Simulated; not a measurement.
# Run report: PbTe, single-point calculation

The run: single-point calculation of PbTe (Pm-3m, 2 atoms in the cell). Method and program: DFT, PBEsol, plane waves, PAW, no spin polarisation.

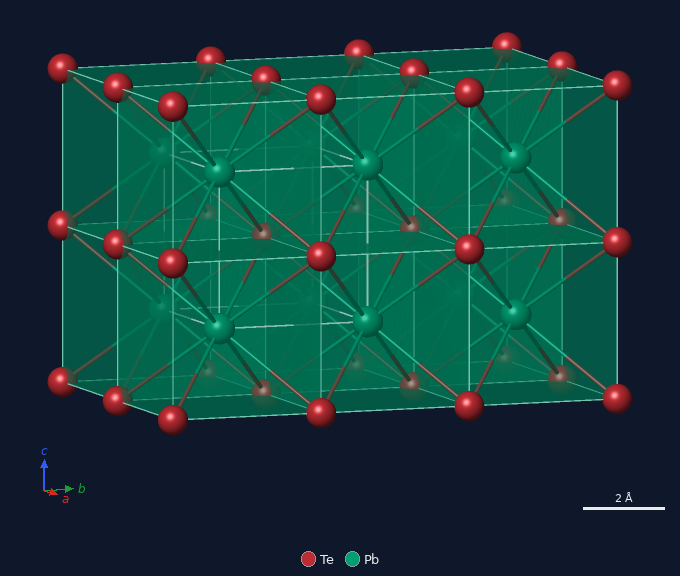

Figure 1. The structure as given in the input (polyhedral view of the cell of the calculation, repeated 1 × 2 × 1, seen slightly off an axis; polyhedra are completed across the faces of the cell). An atom can appear more than once, as a periodic image.

## Input file
```yaml
crystal:
  lattice:
    - [3.9072401055, 0.0, 0.0]
    - [0.0, 3.9072401055, 0.0]
    - [0.0, 0.0, 3.9072401055]
  atoms:
    - { symbol: Te, position: [0.5, 0.5, 0.5] }
    - { symbol: Pb, position: [0.0, 0.0, 0.0] }
kpoints:
  mp_grid: { grid: [10, 10, 10] }
scf:
  occupations: { method: fermi_dirac, width: 0.05 }
hamiltonian:
  xc: pbesol
  pseudopotentials: { kind: paw }
output:
  forces: true
  stress: true
  eigenvalues: true
  populations: true
accuracy: medium
```

Launched with:
```bash
dft run input.yaml --threads 1 --pin off --max-ram 2048MiB --backend cpu --events-out ev --progress --plain --runs-dir out
```

## What the program printed
```
Engine: dft, aarch64-unknown-linux-gnu
Pseudopotentials: kind: paw
Pseudopotential: Te, paw, valence charge 16, recommended cutoff 420 eV (normal), Te.paw
Pseudopotential: Pb, paw, valence charge 14, recommended cutoff 420 eV (normal), Pb.paw
Functional definition: PBEsol
  exchange = pbesol_x
  correlation = pbesol_c
Crystal: 2 atoms, lattice volume = 59.650 Å³
Basis set: ecut = 420 eV, 1189 PW (Γ), exchange–correlation on 54×54×54 points (8 copies of the dense FFT grid, shifted against one another)
Bands: 19, of which v1, the nominal top of the filled ones, is band 15 counted from 1 (14 counted from 0)
Symmetry: 48 space group operations
Space group: Pm-3m (ITA 221), of the structure as read, at distance tolerance 3.9e-5 Å
k-points: 56 of 1000
Non-local potential: Te, projectors of the file, l = 0: 2, l = 1: 2, l = 2: 2, l = 3: 2
Non-local potential: Pb, projectors of the file, l = 0: 2, l = 1: 2, l = 2: 2, l = 3: 2
PAW form: soft (Blöchl's): semilocal exchange-correlation on the pseudo side does not see the compensation charge
PAW frozen core: Te, regenerated for the run's functional, and the local potential with it (the file was generated under x = pbe(κ = 0.804, μ = 0.2195149727645171), c = pbe(β = 0.06672455060314922))
PAW frozen core: Pb, regenerated for the run's functional, and the local potential with it (the file was generated under x = pbe(κ = 0.804, μ = 0.2195149727645171), c = pbe(β = 0.06672455060314922))
PAW one-centre angular grid: Te, 590 points (default); XC on 64 Gauss nodes
PAW one-centre angular grid: Pb, 590 points (default); XC on 64 Gauss nodes
Initial density: superposition of atomic densities (neutral atoms: chi_scale 0, normalization atom), corrected by the library's trained network
Initial wavefunctions: pseudopotential atomic-orbital guess
Functional: x = pbesol(κ = 0.804, μ = 0.12345679012345678), c = pbesol(β = 0.046)
SCF iter   1: F=—  HF=-18656.819961 eV  |F-HF|=—  |Δ(HF+E_count)|=         —  Δρ=3.33e-3  dr2=1.35e-2  ethr=1.77e-3  ⟨swp⟩=6.7  Hψ=5558  notcnv=0
preconditioner: auto → Kerker (q_TF=auto, 2.433 Å⁻¹)  [metal: Δε(μ)=0.037 eV  Ē_g=14.824 eV  σ=0.050 eV  W_gap=0.18  n_scr=18 (ndim 8)  ℏωp=21.5 eV  f_vac=0.000  D(μ)=1.29/eV (n_scr^D=6)]
SCF iter   2: F=—  HF=-18656.815450 eV  |F-HF|=—  |Δ(HF+E_count)|=   4.51e-3  Δρ=1.96e-3  dr2=4.42e-3  ethr=4.49e-5  ⟨swp⟩=1.9  Hψ=1764  notcnv=0
SCF iter   3: F=—  HF=-18656.814504 eV  |F-HF|=—  |Δ(HF+E_count)|=   9.46e-4  Δρ=4.48e-4  dr2=9.42e-5  ethr=1.47e-5  ⟨swp⟩=2.9  Hψ=1918  notcnv=0
SCF iter   4: F=—  HF=-18656.814410 eV  |F-HF|=—  |Δ(HF+E_count)|=   9.42e-5  Δρ=1.58e-4  dr2=2.20e-5  ethr=3.14e-7  ⟨swp⟩=2.0  Hψ=1913  notcnv=0
SCF iter   5: F=—  HF=-18656.814422 eV  |F-HF|=—  |Δ(HF+E_count)|=   1.24e-5  Δρ=4.89e-5  dr2=1.62e-6  ethr=7.34e-8  ⟨swp⟩=2.1  Hψ=1230  notcnv=0
SCF iter   6: F=—  HF=-18656.814423 eV  |F-HF|=—  |Δ(HF+E_count)|=   3.31e-7  Δρ=1.73e-5  dr2=1.79e-7  ethr=5.41e-9  ⟨swp⟩=2.8  Hψ=1930  notcnv=0
SCF iter   7: F=-18656.814423 eV  HF=-18656.814423 eV  |F-HF|=1.06e-8  |Δ(HF+E_count)|=   3.70e-8  Δρ=4.01e-6  dr2=9.05e-9  ethr=3.33e-10  ⟨swp⟩=6.5  Hψ=5085  notcnv=0
SCF 1 converged in 7 iterations: F = -18656.814423 eV  dr2 = 9.05e-9
  greatest PAW one-centre occupation: 0.998 electrons in one spin orbital (limit 2), on the Te atom at site 0 (counted from 0), in its partial waves of l = 2
```

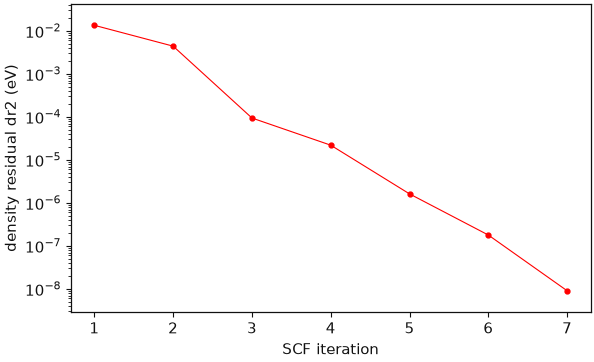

Figure 2. Convergence of the self-consistent field: density residual dr2 against the SCF iteration. The residual falls at every step.

```
SCF converged after 7 iterations
Free energy (F): -18656.814423 eV
Harris-Foulkes:  -18656.814423 eV  (|F-HF|=1.06e-8)
Internal energy: -18656.803634 eV  (E = F + TS)
E sigma→0 (E₀):  -18656.809028 eV
Entropy (-TS):   -0.010789 eV (-5.394 meV/atom)
Fermi energy:    10.450415 eV
--- Per-component energies (eV) ---
  E_band       = -269.021762
  E_kinetic    = 469.107606
  E_local      = -2095.093302  (includes V_loc(G=0)·N_el)
  E_nonlocal   = 44.082910
  E_hartree    = 1131.841270
  E_xc         = -343.107151
  E_vxc        = -237.732562  (∫ρ·V_xc dr)
  E_paw        = -14838.884132  (= ΣΔE_a)
  E_vpaw       = -713.074287  (= ΣTr[D̂ρ^β])
  E_aug_tail   = -0.000103  (compensation charges beyond the density's cutoff)
  E_ewald      = -3025.187664
  E_core_change = 0.436932  (= ΣΔE_core)
  E_smearing   = -0.010789  (= −TS)
  E_closure    = -0.000000  (closes the sum)
  Σ components = -18656.814423   (vs F -18656.814423, Δ=0.00e0)
--- Forces (eV/Å), atoms counted from 1 ---
  atom   1  Te     0.00000000    -0.00000000    -0.00000000
  atom   2  Pb    -0.00000000     0.00000000     0.00000000
  max |Σ_I F_I| component: 2.62e-29 eV/Å
--- Stress (GPa, compression-positive) ---
        0.025528      -0.000000       0.000000
       -0.000000       0.025528       0.000000
        0.000000       0.000000       0.025528
  P = ⅓ Tr σ = 0.0255 GPa (0.255 kbar)
--- Band table (eV; the first three rows and the last of 56) ---
  k-point 0: bands = ["-25.8718", "-25.8718", "-25.8690", "-25.8690", "-25.8690", "-6.4858", "-6.4858", "-6.3816", "-6.3816", "-6.3816", "-2.1371", "3.9812", "8.7988", "8.7988", "8.7988", "14.4153", "14.4153", "16.2603", "16.2603"]
  k-point 1: bands = ["-25.8718", "-25.8713", "-25.8691", "-25.8691", "-25.8690", "-6.4853", "-6.4772", "-6.3850", "-6.3850", "-6.3814", "-2.0496", "3.7697", "8.7309", "8.8972", "8.8972", "14.4882", "14.7905", "15.7880", "15.9574"]
  k-point 2: bands = ["-25.8718", "-25.8699", "-25.8694", "-25.8694", "-25.8690", "-6.4841", "-6.4547", "-6.3938", "-6.3938", "-6.3809", "-1.7921", "3.1852", "8.7121", "9.1831", "9.1831", "14.0607", "14.7044", "15.1761", "15.1761"]
  k-point 55: bands = ["-25.8716", "-25.8716", "-25.8716", "-25.8634", "-25.8634", "-6.4561", "-6.4561", "-6.4561", "-6.3370", "-6.3370", "0.6880", "3.5033", "7.8107", "7.8107", "7.8107", "9.2628", "9.2628", "9.2628", "24.7582"]
--- Löwdin populations: 2 sites ---
  site symbol       q [e]
     0     Te     16.0876
     1     Pb     13.8320
  spilling = 0.002682 (of n_electrons = 30.000000)
```

## File populations.tsv
```
# site	symbol	l	j	q
# orbitals = lowdin
# n_electrons = 30.000000
# spilling = 0.002682
0	Te	0_5S	-	1.859431
0	Te	1_5P	-	4.229434
0	Te	2_4D	-	9.998696
1	Pb	0_6S	-	1.946729
1	Pb	1_6P	-	1.889134
1	Pb	2_5D	-	9.996129
```

## Key numbers

```csv
quantity,value
outcome,converged
space group (tolerance 0.01 Å),Pm-3m (221)
electrons treated,30
free energy,−18656.8144 eV
Fermi energy,10.450 eV
pressure,0.03 GPa
largest force (length of the vector),under 0.001 eV/Å
hardware,"1 thread of Arm Neoverse V1, 24 GiB of memory available, shared host"
wall time,5.6 s
peak memory,0.35 GiB
```

## Notes

Settings chosen away from the usual ones: accuracy = "medium". Spin–orbit coupling is left out, which matters for Pb.
